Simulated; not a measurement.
# SiSb2: a trial structure relaxed, part 2 of 2

Where does SiSb2 go from the start given, tetragonal zirconia type (P4_2/nmc, No. 137)?

DFT r2SCAN, scalar-relativistic, plane waves, PAW.

## (4) Changing settings: symmetry.detect false

File input.yaml:

```yaml
crystal:
  lattice:
    - [3.9270504818, 0.0, 0.0]
    - [0.0, 3.9270504818, 0.0]
    - [0.0, 0.0, 10.8765648995]
  atoms:
    - { symbol: Si, position: [0.0, 0.0, 0.0] }
    - { symbol: Si, position: [0.5, 0.5, 0.5] }
    - { symbol: Sb, position: [0.0, 0.5, 0.155060101] }
    - { symbol: Sb, position: [0.0, 0.5, 0.655060101] }
    - { symbol: Sb, position: [0.5, 0.0, 0.344939899] }
    - { symbol: Sb, position: [0.5, 0.0, 0.844939899] }
  symmetry: { detect: false }
basis:
  ecutwfc: 500
kpoints:
  mp_grid: { grid: [8, 8, 6] }
hamiltonian:
  xc: r2scan
scf:
  occupations: { method: gaussian, width: 0.1 }
output:
  forces: true
  eigenvalues: true
  stress: true
```

Command:

```
dft run input.yaml --threads 1 --pin off --max-ram 2560MiB --backend cpu --events-out ev --progress --plain --runs-dir out
```

What it wrote, cut to the lines that bear on the results:

```text
Warning: RAYON_NUM_THREADS=1 ignored (pool sized by the plan → 1); use --threads N
[...]
Pseudopotentials: kind: paw
Pseudopotential: Si, paw, valence charge 4, recommended cutoff 500 eV (meta_gga), Si.paw
Pseudopotential: Sb, paw, valence charge 15, recommended cutoff 500 eV (meta_gga), Sb.paw
Functional definition: r2SCAN
[...]
Crystal: 6 atoms, lattice volume = 167.735 Å³
[...]
  atom   3  Sb     0.00000003    -0.00000004    -0.00340783
  atom   4  Sb     0.00000005    -0.00000001    -0.00340790
  atom   5  Sb     0.00000009    -0.00000008     0.00340792
  atom   6  Sb    -0.00000008     0.00000004     0.00340797
[...]
--- Stress (GPa, compression-positive) ---
       -0.011818      -0.000000       0.000000
       -0.000000      -0.011818      -0.000000
        0.000000      -0.000000       0.021214
  P = ⅓ Tr σ = -0.0008 GPa (-0.008 kbar)
--- Band table (eV; the first three rows and the last of 196) ---
[...]
```

It took 85 s on 1 thread of Intel Xeon 6975P-C (Granite Rapids), shared host; peak memory 1.5 GiB.

| run | ending | energy change | pressure (GPa) | gap (eV) | force (eV/Å) | cycles | time |
| --- | --- | --- | --- | --- | --- | --- | --- |
| step 3 | converged | 0 | 0.0 | 0.00 | 0.00 | - | 13 min |
| variant | converged | 0.0 meV/atom | 0.0 | 0.00 | 0.00 | 7 | 85 s |

With the changed use of symmetry the energy agrees within 0.5 meV/atom.

## (5) Second relaxation, mesh chosen anew

File input.yaml:

```yaml
crystal:
  lattice:
    - [3.9270504818, 0.0, 0.0]
    - [0.0, 3.9270504818, 0.0]
    - [0.0, 0.0, 10.8765648995]
  atoms:
    - { symbol: Si, position: [0.0, 0.0, 0.0] }
    - { symbol: Si, position: [0.5, 0.5, 0.5] }
    - { symbol: Sb, position: [0.0, 0.5, 0.155060101] }
    - { symbol: Sb, position: [0.0, 0.5, 0.655060101] }
    - { symbol: Sb, position: [0.5, 0.0, 0.344939899] }
    - { symbol: Sb, position: [0.5, 0.0, 0.844939899] }
basis:
  ecutwfc: 500
kpoints:
  mp_grid: { grid: [10, 10, 4] }
hamiltonian:
  xc: r2scan
scf:
  occupations: { method: gaussian, width: 0.1 }
output:
  forces: true
  stress: true
  eigenvalues: true
  write_density: true
  write_potential: true
  elf: true
  volumetric_format: npy
relax:
  adjacent_minimum: "off"
  f_tol: 0.01
  max_steps: 80
  cell: { stress_tol: 0.05 }
```

Command:

```
dft run input.yaml --threads 1 --pin off --max-ram 2560MiB --backend cpu --events-out ev --progress --plain --runs-dir out
```

What it wrote:

```text
Warning: RAYON_NUM_THREADS=1 ignored (pool sized by the plan → 1); use --threads N
Engine: dft, x86_64-unknown-linux-gnu
Pseudopotentials: kind: paw
Pseudopotential: Si, paw, valence charge 4, recommended cutoff 500 eV (meta_gga), Si.paw
Pseudopotential: Sb, paw, valence charge 15, recommended cutoff 500 eV (meta_gga), Sb.paw
Functional definition: r2SCAN
  parameter k0 = 0.174
  parameter k1 = 0.065
  parameter a1 = 4.9479
  exchange = r2scan_x(k0 = k0, k1 = k1, a1 = a1)
  correlation = r2scan_c
Crystal: 6 atoms, lattice volume = 167.735 Å³
Basis set: ecut = 500 eV, 4255 PW (Γ), exchange–correlation on 120×120×320 points (64 copies of the dense FFT grid, shifted against one another)
Bands: 41, of which v1, the nominal top of the filled ones, is band 34 counted from 1 (33 counted from 0)
Symmetry: 16 space group operations
Space group: P42/nmc (ITA 137), of the structure as read, at distance tolerance 5.5e-5 Å
k-points: 63 of 400
Non-local potential: Si, projectors of the file, l = 0: 2, l = 1: 2, l = 2: 2
Non-local potential: Sb, projectors of the file, l = 0: 2, l = 1: 2, l = 2: 2, l = 3: 2
PAW form: soft (Blöchl's): semilocal exchange-correlation on the pseudo side does not see the compensation charge
PAW frozen core: Si, regenerated for the run's functional (the file was generated under x = pbe(κ = 0.804, μ = 0.2195149727645171), c = pbe(β = 0.06672455060314922))
PAW frozen core: Sb, regenerated for the run's functional (the file was generated under x = pbe(κ = 0.804, μ = 0.2195149727645171), c = pbe(β = 0.06672455060314922))
PAW one-centre angular grid: Si, 302 points (default); XC on 160 Gauss nodes
PAW one-centre angular grid: Sb, 590 points (default); XC on 160 Gauss nodes
Initial density: superposition of atomic densities (neutral atoms: chi_scale 0, normalization atom), corrected by the library's trained network
Initial wavefunctions: pseudopotential atomic-orbital guess
Functional: x = r2scan, c = r2scan; τ floored in thin density (d = 2e-4 eV/Å³)
SCF iter   1: F=—  HF=-27272.569457 eV  |F-HF|=—  |Δ(HF+E_count)|=         —  Δρ=4.79e-3  dr2=3.12e-2  dr2_τ=1.16e-2  ethr=1.77e-3  ⟨swp⟩=7.9  Hψ=11125  notcnv=0
preconditioner: auto → Kerker (q_TF=auto, 2.347 Å⁻¹)  [metal: Δε(μ)=0.018 eV  Ē_g=7.808 eV  σ=0.100 eV  W_gap=0.10  n_scr=40 (ndim 8)  ℏωp=15.2 eV  f_vac=0.000  D(μ)=3.34/eV (n_scr^D=18)]
SCF iter   2: F=—  HF=-27272.610123 eV  |F-HF|=—  |Δ(HF+E_count)|=   4.07e-2  Δρ=2.62e-3  dr2=1.05e-2  dr2_τ=1.05e-4  ethr=4.59e-5  ⟨swp⟩=2.0  Hψ=4292  notcnv=0  defer=74
SCF iter   3: F=—  HF=-27272.610574 eV  |F-HF|=—  |Δ(HF+E_count)|=   4.51e-4  Δρ=6.82e-4  dr2=8.97e-4  dr2_τ=1.94e-5  ethr=1.54e-5  ⟨swp⟩=2.0  Hψ=3103  notcnv=0  defer=74
SCF iter   4: F=—  HF=-27272.610513 eV  |F-HF|=—  |Δ(HF+E_count)|=   6.10e-5  Δρ=1.69e-4  dr2=1.04e-4  dr2_τ=9.00e-7  ethr=1.32e-6  ⟨swp⟩=2.0  Hψ=3402  notcnv=0  defer=74
SCF iter   5: F=—  HF=-27272.610551 eV  |F-HF|=—  |Δ(HF+E_count)|=   3.81e-5  Δρ=7.83e-5  dr2=1.97e-5  dr2_τ=1.31e-7  ethr=1.52e-7  ⟨swp⟩=2.0  Hψ=3188  notcnv=0  defer=74
SCF iter   6: F=—  HF=-27272.610540 eV  |F-HF|=—  |Δ(HF+E_count)|=   1.10e-5  Δρ=1.83e-5  dr2=7.16e-7  dr2_τ=1.25e-8  ethr=2.90e-8  ⟨swp⟩=3.0  Hψ=4831  notcnv=0  defer=74
SCF iter   7: F=-27272.610540 eV  HF=-27272.610540 eV  |F-HF|=2.31e-8  |Δ(HF+E_count)|=   2.13e-7  Δρ=6.83e-6  dr2=9.32e-8  dr2_τ=3.25e-9  ethr=1.47e-10  ⟨swp⟩=15.4  Hψ=19506  notcnv=0
SCF 1 converged in 7 iterations: F = -27272.610540 eV  dr2 = 9.32e-8
relax step   1: F+E_penalty+E_count = -27272.61054040 eV  Δ(F+E_penalty+E_count) = +0.000e0 eV  max|allowed force component| = 3.131e-2 eV/Å  Δτ_max = 0.0000 Å  P = +0.028 GPa  Ω = 167.735 Å³  (7 SCF iters, dr2 threshold 1.00e-7 eV, accepted)
Crystal: 6 atoms, lattice volume = 166.181 Å³
Basis set: ecut = 500 eV, 4191 PW (Γ), exchange–correlation on 120×120×320 points (64 copies of the dense FFT grid, shifted against one another)
Initial density: handed on by an earlier stage of this run
Initial wavefunctions: those handed on with the density
iter 1 solved again at ethr=1.02e-6 eV; its pass at ethr=3.10e-3 eV (dr2=6.93e-4 eV) is discarded
SCF iter   1: F=—  HF=-27272.586785 eV  |F-HF|=—  |Δ(HF+E_count)|=         —  Δρ=8.68e-4  dr2=6.90e-4  dr2_τ=2.69e-2  ethr=1.02e-6  ⟨swp⟩=2.3  Hψ=13886  notcnv=0
preconditioner: auto → Kerker (q_TF=auto, 2.351 Å⁻¹)  [metal: Δε(μ)=0.041 eV  Ē_g=7.829 eV  σ=0.100 eV  W_gap=0.23  n_scr=40 (ndim 8)  ℏωp=15.2 eV  f_vac=0.000  D(μ)=3.48/eV (n_scr^D=18)]
SCF iter   2: F=—  HF=-27272.610748 eV  |F-HF|=—  |Δ(HF+E_count)|=   2.40e-2  Δρ=7.04e-4  dr2=4.88e-4  dr2_τ=1.14e-5  ethr=1.01e-6  ⟨swp⟩=3.0  Hψ=5485  notcnv=0
SCF iter   3: F=—  HF=-27272.610872 eV  |F-HF|=—  |Δ(HF+E_count)|=   1.25e-4  Δρ=3.24e-4  dr2=1.19e-4  dr2_τ=1.57e-6  ethr=7.18e-7  ⟨swp⟩=1.8  Hψ=2944  notcnv=0
SCF iter   4: F=—  HF=-27272.610929 eV  |F-HF|=—  |Δ(HF+E_count)|=   5.66e-5  Δρ=4.62e-5  dr2=5.71e-6  dr2_τ=3.32e-8  ethr=1.76e-7  ⟨swp⟩=2.0  Hψ=3474  notcnv=0
SCF iter   5: F=—  HF=-27272.610917 eV  |F-HF|=—  |Δ(HF+E_count)|=   1.21e-5  Δρ=2.06e-5  dr2=1.42e-6  dr2_τ=2.83e-8  ethr=8.39e-9  ⟨swp⟩=2.0  Hψ=3474  notcnv=0
SCF iter   6: F=—  HF=-27272.610917 eV  |F-HF|=—  |Δ(HF+E_count)|=   1.23e-7  Δρ=1.20e-5  dr2=3.06e-7  dr2_τ=6.64e-9  ethr=2.09e-9  ⟨swp⟩=2.0  Hψ=3478  notcnv=0
SCF iter   7: F=—  HF=-27272.610917 eV  |F-HF|=—  |Δ(HF+E_count)|=   1.80e-8  Δρ=6.06e-6  dr2=7.37e-8  dr2_τ=1.74e-9  ethr=4.51e-10  ⟨swp⟩=2.2  Hψ=3477  notcnv=0
SCF iter   8: F=-27272.610917 eV  HF=-27272.610917 eV  |F-HF|=1.63e-9  |Δ(HF+E_count)|=   2.52e-9  Δρ=1.87e-6  dr2=7.03e-9  dr2_τ=2.10e-10  ethr=9.01e-11  ⟨swp⟩=9.0  Hψ=16346  notcnv=0
SCF 2 converged in 8 iterations: F = -27272.610917 eV  dr2 = 7.03e-9
relax step   2: F+E_penalty+E_count = -27272.61091693 eV  Δ(F+E_penalty+E_count) = -3.765e-4 eV  max|allowed force component| = 2.529e-2 eV/Å  Δτ_max = 0.0210 Å  P = +0.156 GPa  Ω = 166.181 Å³  energy of the carried Pulay correction = +8.314e-5 eV  (8 SCF iters, dr2 threshold 6.13e-8 eV, accepted)
Crystal: 6 atoms, lattice volume = 166.849 Å³
Basis set: ecut = 500 eV, 4223 PW (Γ), exchange–correlation on 120×120×320 points (64 copies of the dense FFT grid, shifted against one another)
iter 1 solved again at ethr=1.54e-7 eV; its pass at ethr=3.10e-3 eV (dr2=1.04e-4 eV) is discarded
SCF iter   1: F=—  HF=-27272.611303 eV  |F-HF|=—  |Δ(HF+E_count)|=         —  Δρ=1.50e-4  dr2=7.67e-5  dr2_τ=4.24e-4  ethr=1.54e-7  ⟨swp⟩=3.0  Hψ=13225  notcnv=0
preconditioner: auto → Kerker (q_TF=auto, 2.349 Å⁻¹)  [metal: Δε(μ)=0.029 eV  Ē_g=7.805 eV  σ=0.100 eV  W_gap=0.16  n_scr=40 (ndim 8)  ℏωp=15.2 eV  f_vac=0.000  D(μ)=3.53/eV (n_scr^D=18)]
SCF iter   2: F=—  HF=-27272.612250 eV  |F-HF|=—  |Δ(HF+E_count)|=   9.47e-4  Δρ=1.23e-4  dr2=5.18e-5  dr2_τ=1.53e-7  ethr=1.13e-7  ⟨swp⟩=2.9  Hψ=5287  notcnv=0
SCF iter   3: F=—  HF=-27272.612246 eV  |F-HF|=—  |Δ(HF+E_count)|=   3.56e-6  Δρ=3.43e-5  dr2=2.64e-6  dr2_τ=1.52e-7  ethr=7.61e-8  ⟨swp⟩=2.0  Hψ=3170  notcnv=0
SCF iter   4: F=—  HF=-27272.612247 eV  |F-HF|=—  |Δ(HF+E_count)|=   6.14e-7  Δρ=2.24e-5  dr2=1.15e-6  dr2_τ=1.02e-8  ethr=3.88e-9  ⟨swp⟩=2.0  Hψ=3544  notcnv=0
SCF iter   5: F=-27272.612247 eV  HF=-27272.612247 eV  |F-HF|=1.58e-8  |Δ(HF+E_count)|=   6.30e-8  Δρ=5.96e-6  dr2=8.50e-8  dr2_τ=8.27e-10  ethr=4.07e-10  ⟨swp⟩=9.1  Hψ=18500  notcnv=0
SCF 3 converged in 5 iterations: F = -27272.612247 eV  dr2 = 8.50e-8
relax step   3: F+E_penalty+E_count = -27272.61224677 eV  Δ(F+E_penalty+E_count) = -1.330e-3 eV  max|allowed force component| = 1.516e-2 eV/Å  Δτ_max = 0.0017 Å  P = -0.023 GPa  Ω = 166.849 Å³  energy of the carried Pulay correction = +4.732e-5 eV  (5 SCF iters, dr2 threshold 2.77e-7 eV, accepted)
[... 12 lines left out ...]
relax step   4: F+E_penalty+E_count = -27272.61388194 eV  Δ(F+E_penalty+E_count) = -1.635e-3 eV  max|allowed force component| = 4.127e-3 eV/Å  Δτ_max = 0.0089 Å  P = -0.092 GPa  Ω = 166.720 Å³  energy of the carried Pulay correction = +5.422e-5 eV  (7 SCF iters, dr2 threshold 1.66e-7 eV, accepted)
[... 13 lines left out ...]
relax step   5: F+E_penalty+E_count = -27272.61364529 eV  Δ(F+E_penalty+E_count) = +2.367e-4 eV  max|allowed force component| = 9.059e-3 eV/Å  Δτ_max = 0.0237 Å  P = -0.018 GPa  Ω = 165.660 Å³  energy of the carried Pulay correction = +1.111e-4 eV  (8 SCF iters, dr2 threshold 1.05e-7 eV, rejected (line search))
[... 15 lines left out ...]
relax step   6: F+E_penalty+E_count = -27272.61469533 eV  Δ(F+E_penalty+E_count) = -8.134e-4 eV  max|allowed force component| = 5.263e-4 eV/Å  Δτ_max = 0.0104 Å  P = -0.004 GPa  Ω = 166.057 Å³  energy of the carried Pulay correction = +8.977e-5 eV  (10 SCF iters, accepted)
Initial wavefunctions: pseudopotential atomic-orbital guess (no wavefunctions were taken with the density)
iter 1 solved again at ethr=4.23e-7 eV; its pass at ethr=3.10e-3 eV (dr2=2.88e-4 eV) is discarded
SCF iter   1: F=—  HF=-27272.614629 eV  |F-HF|=—  |Δ(HF+E_count)|=         —  Δρ=7.97e-6  dr2=1.15e-8  dr2_τ=7.37e-8  ethr=4.23e-7  ⟨swp⟩=3.0  Hψ=16876  notcnv=0
eigensolver tolerance schedule: the retry pair's looser diagonalisation over-reported the residual by 25086.69 of it (diagonalisation noise at an unbounded share of the residual, at the tolerance the schedule requests for it); recorded, not acted on — ethr = c·dr2/N_el stays at c = 1.0e-1
preconditioner: auto → Kerker (q_TF=auto, 2.351 Å⁻¹)  [metal: Δε(μ)=0.009 eV  Ē_g=7.820 eV  σ=0.100 eV  W_gap=0.05  n_scr=38 (ndim 8)  ℏωp=15.2 eV  f_vac=0.000  D(μ)=3.35/eV (n_scr^D=18)]
SCF iter   2: F=—  HF=-27272.614612 eV  |F-HF|=—  |Δ(HF+E_count)|=   1.72e-5  Δρ=4.35e-6  dr2=3.97e-9  dr2_τ=1.43e-9  ethr=1.69e-11  ⟨swp⟩=4.6  Hψ=7818  notcnv=0
SCF iter   3: F=—  HF=-27272.614612 eV  |F-HF|=—  |Δ(HF+E_count)|=   5.59e-8  Δρ=1.52e-6  dr2=4.93e-10  dr2_τ=1.75e-10  ethr=5.83e-12  ⟨swp⟩=3.0  Hψ=4842  notcnv=0
SCF iter   4: F=-27272.614612 eV  HF=-27272.614612 eV  |F-HF|=2.18e-11  |Δ(HF+E_count)|=   8.01e-9  Δρ=1.28e-7  dr2=1.39e-11  dr2_τ=1.00e-12  ethr=1.00e-12  ⟨swp⟩=7.4  Hψ=15845  notcnv=0
SCF 7 converged in 4 iterations: F = -27272.614612 eV  dr2 = 1.39e-11
relax step   7: F+E_penalty+E_count = -27272.61461206 eV  Δ(F+E_penalty+E_count) = +8.327e-5 eV  max|allowed force component| = 4.908e-4 eV/Å  Δτ_max = 0.0000 Å  P = -0.004 GPa  Ω = 166.057 Å³  stress off target by 2.59e-2 GPa  SCF on the basis re-selected at this cell (its energy is not comparable with the rows above)  (4 SCF iters)
basis re-selected at this cell: Δ(F+E_penalty+E_count) = +8.327e-5 eV, ΔP = -0.000 GPa vs the last step (what re-selecting the basis moved, of the pressure what is left beyond the Pulay correction that the steps carried, after the strain that the cell walked since its last selection, with what the two solves' SCF thresholds leave and, on support functions, any second-order correction that the steps lacked; it is no measure of the basis error at this ecutwfc). This SCF's stress stands 2.59e-2 GPa from its target on what of the cell is left free (relax.cell.stress_tol is 5.00e-2 GPa) and its largest allowed force component is 4.91e-4 eV/Å (relax.f_tol is 1.00e-2 eV/Å): within both
SCF converged after 4 iterations
Free energy (F): -27272.614612 eV
Harris-Foulkes:  -27272.614612 eV  (|F-HF|=2.18e-11)
Internal energy: -27272.597844 eV  (E = F + TS)
E sigma→0 (E₀):  -27272.606228 eV
Entropy (-TS):   -0.016768 eV (-2.795 meV/atom)
Fermi energy:    8.291061 eV
--- Per-component energies (eV) ---
  E_band       = -768.910440
  E_kinetic    = 901.963620
  E_local      = -6947.417167  (includes V_loc(G=0)·N_el)
  E_nonlocal   = 1502.401064
  E_hartree    = 3141.083922
  E_xc         = -609.701419
  E_vxc        = -507.015585  (∫ρ·V_xc dr)
  E_paw        = -19446.815203  (= ΣΔE_a)
  E_vpaw       = -2032.618202  (= ΣTr[D̂ρ^β])
  E_aug_tail   = 0.000007  (compensation charges beyond the density's cutoff)
  E_vtau       = 31.607793  (kinetic-family band-sum trace: ∫τ·v_τ [+ j·A + Jᵃ·Aᵃ] dr)
  E_ewald      = -5815.983949
  E_core_change = 1.871282  (= ΣΔE_core)
  E_smearing   = -0.016768  (= −TS)
  E_closure    = -0.000000  (closes the sum)
  Σ components = -27272.614612   (vs F -27272.614612, Δ=0.00e0)
--- Forces (eV/Å), atoms counted from 1 ---
  atom   1  Si     0.00000000    -0.00000000    -0.00000000
  atom   2  Si    -0.00000000     0.00000000     0.00000000
  atom   3  Sb     0.00000000     0.00000000    -0.00049080
  atom   4  Sb    -0.00000000     0.00000000    -0.00049080
  atom   5  Sb    -0.00000000    -0.00000000     0.00049080
  atom   6  Sb     0.00000000    -0.00000000     0.00049080
  max |Σ_I F_I| component: 1.91e-17 eV/Å
--- Stress (GPa, compression-positive) ---
        0.006531      -0.000000      -0.000000
       -0.000000       0.006531      -0.000000
       -0.000000      -0.000000      -0.025868
  P = ⅓ Tr σ = -0.0043 GPa (-0.043 kbar)
--- Band table (eV; the first three rows and the last of 63) ---
  k-point 0: bands = ["-21.4201", "-21.4186", "-21.4067", "-21.4067", "-21.4009", "-21.4000", "-21.3948", "-21.3932", "-21.3861", "-21.3861", "-21.3756", "-21.3753", "-21.3685", "-21.3685", "-21.3608", "-21.3599", "-21.3510", "-21.3507", "-21.3475", "-21.3475", "-4.3478", "-3.1692", "-3.0455", "-0.4182", "1.7429", "5.2276", "5.7903", "5.7903", "6.2565", "6.8719", "6.8719", "7.6189", "7.6189", "8.4129", "10.1393", "10.3346", "10.4934", "10.5780", "10.5780", "11.1595", "11.9717"]
  k-point 1: bands = ["-21.4199", "-21.4188", "-21.4067", "-21.4067", "-21.4007", "-21.4001", "-21.3946", "-21.3935", "-21.3863", "-21.3863", "-21.3756", "-21.3754", "-21.3684", "-21.3684", "-21.3606", "-21.3600", "-21.3509", "-21.3507", "-21.3475", "-21.3475", "-4.2691", "-3.6467", "-2.4334", "-0.8624", "2.2732", "4.4469", "5.8474", "5.8474", "6.6182", "6.6182", "6.9595", "7.9906", "7.9906", "8.3068", "9.9787", "10.0490", "10.0490", "10.1584", "10.5479", "11.0190", "12.5882"]
  k-point 2: bands = ["-21.4194", "-21.4194", "-21.4066", "-21.4066", "-21.4004", "-21.4004", "-21.3940", "-21.3940", "-21.3864", "-21.3864", "-21.3755", "-21.3755", "-21.3682", "-21.3682", "-21.3603", "-21.3603", "-21.3508", "-21.3508", "-21.3476", "-21.3476", "-4.0341", "-4.0341", "-1.6579", "-1.6579", "3.3146", "3.3146", "5.9307", "5.9307", "6.4113", "6.4113", "7.8198", "7.8198", "8.3857", "8.3857", "9.5531", "9.5531", "9.9127", "9.9127", "10.7484", "10.7484", "13.2851"]
  k-point 62: bands = ["-21.4107", "-21.4107", "-21.4064", "-21.4064", "-21.3900", "-21.3900", "-21.3900", "-21.3900", "-21.3843", "-21.3843", "-21.3843", "-21.3843", "-21.3546", "-21.3546", "-21.3543", "-21.3543", "-21.3535", "-21.3535", "-21.3535", "-21.3535", "-0.7364", "-0.7364", "-0.7364", "-0.7364", "0.1002", "0.1002", "3.4715", "3.4715", "5.6114", "5.6114", "5.6114", "5.6114", "5.9763", "5.9763", "6.3029", "6.3029", "11.3444", "11.3444", "11.4745", "11.4745", "11.4745"]
--- Relaxed structure (6 steps of the walk, 5 accepted, 1 SCFs on fresh bases) ---
  F+E_penalty+E_count = -27272.61461206 eV   max|allowed force component| = 4.908e-4 eV/Å   (the final SCF, on the basis selected at the relaxed cell)
  cell:  # Å, volume = 166.0573 Å³
    - [3.949064482629466, 9.599827630784897e-34, 2.6742378502137387e-33]
    - [4.114211841764956e-34, 3.949064482629466, -1.988535723519729e-33]
    - [4.0831808679588106e-33, -5.5075527936485614e-33, 10.648037297635225]
  atoms:
    - { symbol: Si, position: [3.5147238049791273e-34, 5.192593412537292e-57, 3.3227469104550997e-21] }
    - { symbol: Si, position: [0.49999999999999994, 0.49999999999999994, 0.49999999999999994] }
    - { symbol: Sb, position: [3.269506471302028e-35, 0.49999999999999994, 0.15859873991818296] }
    - { symbol: Sb, position: [-4.332101458247316e-34, 0.49999999999999994, 0.658598739918183] }
    - { symbol: Sb, position: [0.49999999999999994, -8.552847072295026e-50, 0.341401260081817] }
    - { symbol: Sb, position: [0.49999999999999994, 1.7105694144590052e-49, 0.8414012600818169] }
```

It took 3.5 min on 1 thread of Intel Xeon 6975P-C (Granite Rapids), shared host; peak memory 0.99 GiB.

Relaxation path:

| step | E - E(step 1) (eV/cell) | largest force component (eV/Å) | pressure (GPa) | volume (Å³) |
| --- | --- | --- | --- | --- |
| 1 | 0.0000 | 0.0313 | 0.03 | 167.74 |
| 2 | -0.0004 | 0.0253 | 0.16 | 166.18 |
| 3 | -0.0017 | 0.0152 | -0.02 | 166.85 |
| 4 | -0.0033 | 0.0041 | -0.09 | 166.72 |
| 5 | -0.0031 | 0.0091 | -0.02 | 165.66 |
| 6 | -0.0042 | 0.0005 | 0.00 | 166.06 |
| 7 | -0.0041 | 0.0005 | 0.00 | 166.06 |

Step 1 is the start. Step 7 repeats the geometry before it on a plane-wave basis chosen anew for that cell, so its energy need not be comparable with the rows above. Step 5 was tried and not accepted.

|  | before | after | change |
| --- | --- | --- | --- |
| a (Å) | 3.927 | 3.949 | +0.6 % |
| b (Å) | 3.927 | 3.949 | +0.6 % |
| c (Å) | 10.877 | 10.648 | -2.1 % |
| volume (Å³/atom) | 27.96 | 27.68 | -1.0 % |
| shortest distance (Å) | 2.588 | 2.598 | +0.4 % |
| space group (0.01 Å) | P4_2/nmc | P4_2/nmc | same |

Forces and stress were held to the start's 16 operations: a distortion of lower symmetry was not tested.

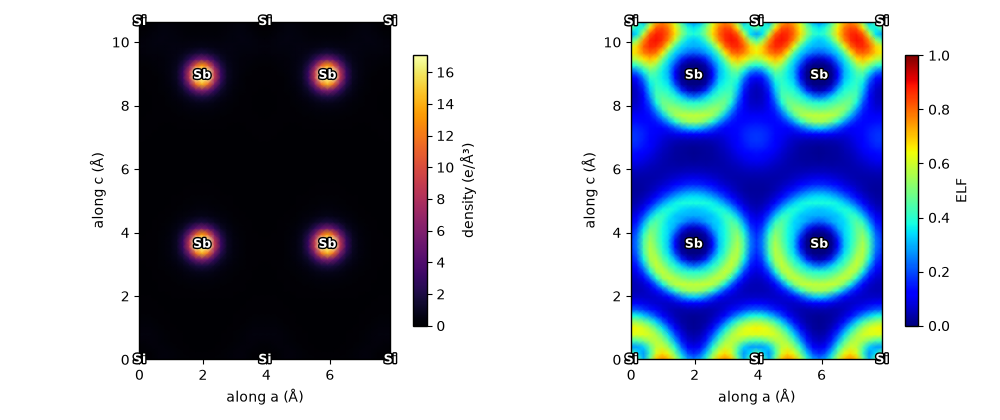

Density (left) and ELF (right) in a lattice plane of the grid's cell (edges 3.95 and 10.65 Å, at 0.000 of the third edge), which holds Si and Sb. Only atoms in the plane are labelled; the density scale stops at 17.06 e/Å³. Both are smooth fields of the valence electrons: close to the nuclei they are not physical.

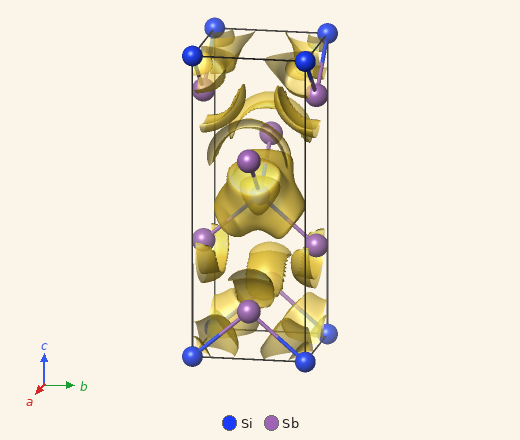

Surface of ELF = 0.53, drawn in one cell.

The highest ELF values outside the cores: 0.89 on the Si–Sb line, 1.0 Å from Si; 0.59 beside Sb, off the lines to its neighbours, 1.4 Å from Sb.

## (6) Results

This closing draws on all 2 parts. Changes of volume or cell count from the first structure of part 1.

Formation energies count from the elements, computed with the same settings in runs not shown here.

| quantity | value |
| --- | --- |
| cell | a = 3.949 Å, b = 3.949 Å, c = 10.648 Å, α = 90.00°, β = 90.00°, γ = 90.00° |
| space group | P4_2/nmc (No. 137) |
| volume | 27.68 Å³/atom |
| gap on the mesh | none (metal) |
| formation energy from the elements | +0.338 eV/atom |

**Reading.** The space group stayed P4_2/nmc, and from the first guess the volume went from 25.15 to 27.68 Å³/atom. The formation energy of +0.34 eV/atom is positive, so the elements lie lower than this structure; another structure of the compound can lie lower. The runs treat Sb without spin-orbit coupling.
